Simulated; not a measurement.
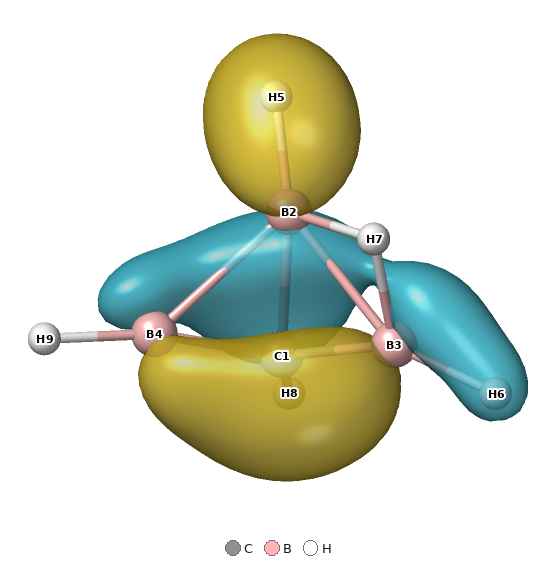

Figure. CH5B3 (charge +1, doublet). The HOMO−1 (α) at ±0.15 Å⁻³ᐟ² (yellow and cyan are the two phases), seen at a tilt.

Geometry: B3LYP/6-31G*.

The calculation used isolated molecule in a Gaussian basis; Kohn-Sham density functional theory, functional PBE0.

Input file:

```
crystal:
  periodic: [false, false, false]
  atoms:
    - {symbol: C, position_ang: [0.194998, -0.551437, 0.286178]}
    - {symbol: B, position_ang: [-1.161384, -0.255474, 1.139979]}
    - {symbol: B, position_ang: [0.460260, 0.218329, 1.550031]}
    - {symbol: B, position_ang: [-0.428177, -1.852620, 0.579788]}
    - {symbol: H, position_ang: [-2.310903, 0.013076, 1.134244]}
    - {symbol: H, position_ang: [1.262334, 0.910481, 2.063300]}
    - {symbol: H, position_ang: [-0.620659, 0.133858, 2.304425]}
    - {symbol: H, position_ang: [0.576182, -0.287666, -0.706526]}
    - {symbol: H, position_ang: [-0.741056, -2.984345, 0.590668]}
basis:
  gaussian: {orbitals: def2-TZVPD}
output: {forces: true, orbitals: {seedname: orbitals}}
magnetization: {spin_polarized: true, initial_magnetization: 1}
total_charge: 1
hamiltonian: {xc: {name: PBE0}}
```

Launched as:

```sh
dft run input.yaml --threads 1 --pin off --max-ram 2610MiB --events-out events.jsonl --progress --plain --runs-dir runs
```

Describe this orbital and give its energy.

By Hirshfeld shares it lies mainly on C1 (about 35 %), B2 (about 20 %), B3 (about 15 %), B4 (about 10 %) and H5 (about 10 %). Its energy is −15.62 eV.

Cost: the run behind this (9 atoms in its input) took 19 s on one thread of Arm Neoverse N1. The host was shared with other jobs. The program was a development build.
